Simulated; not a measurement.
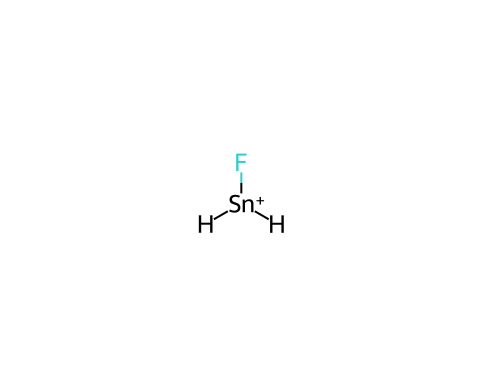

Simulated data, not a measurement (program: the program).

Skeletal drawing of a molecule. State: charge +1, singlet.

> Transcribe the drawing into SMILES.

[F][SnH2+]

> Give the formula, hydrogens included.

FH2Sn, charge +1.

> An optimisation with PBE0-D4/def2-TZVP gave a structure of which point group?

C2v.

Cost: the PBE0-D4/def2-TZVP relaxation behind this (4 atoms in its input) needed 7 s of wall time on 2 threads of Arm Neoverse V1. The host was shared, and the program was a development build.
